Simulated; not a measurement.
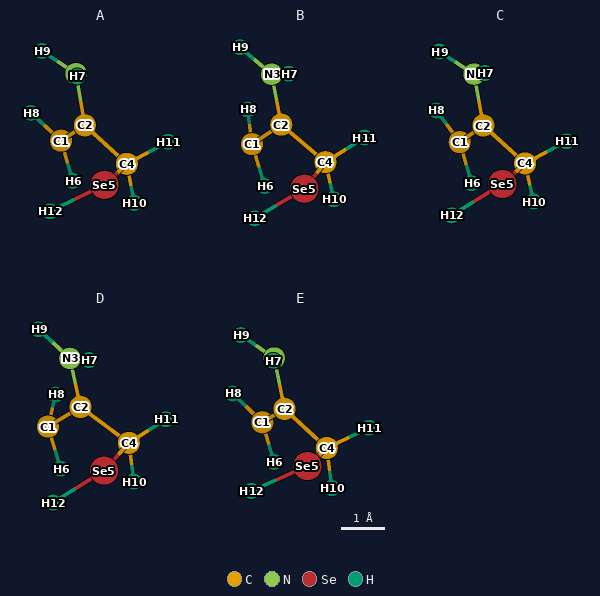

5 geometries from one relaxation of C3H7NSe, in shuffled order. Style: ball-and-stick. Shown from a free direction.

The run prepares an end point of a later path (hydrogen shift) calculation, from a guessed geometry.

All numbers below come from RKS PBE0-D4/def2-SVP. Set-up: no spin polarisation; force threshold 0.02 eV/Å; at most 50 steps.

Question: Order the frames from highest to lowest energy.

Answer: D, B, C, E, A. They are steps 0, 1, 3, 5, 12, at +197.4 kJ/mol, +77.0 kJ/mol, +9.24 kJ/mol, +1.51 kJ/mol relative to the last. The atom that moves furthest after the best rigid fit is H8 (0.62 Å). By element the largest moves are H 0.62 Å, C 0.35 Å, N 0.15 Å, Se 0.07 Å. Some distances before and after: C2–N3 1.266 → 1.382 Å, C1–C2 1.446 → 1.347 Å, C1–H8 1.175 → 1.093 Å, C4–H11 1.031 → 1.102 Å. Bond angles that change, for instance: H7–N3–H9 127.7° → 112.3°, C2–C1–H8 108.3° → 121.5°, H6–C1–H8 104.6° → 117.8°. Over 12 geometry steps the energy falls by 197.4 kJ/mol. Largest force component: 5.5 eV/Å at the start, 0.0079 eV/Å at the end.

Cost: the PBE0-D4/def2-SVP relaxation behind this (12 atoms in its input) took 31 s on 2 threads of Intel Xeon 6975P-C (Granite Rapids), with a peak memory of 0.34 GiB. Command: `dft run input.yaml --threads 2 --pin off --max-ram 3072MiB --backend cpu --events-out ev --progress --plain --runs-dir out`. The host was shared, so the time is rough. The program was a development build.
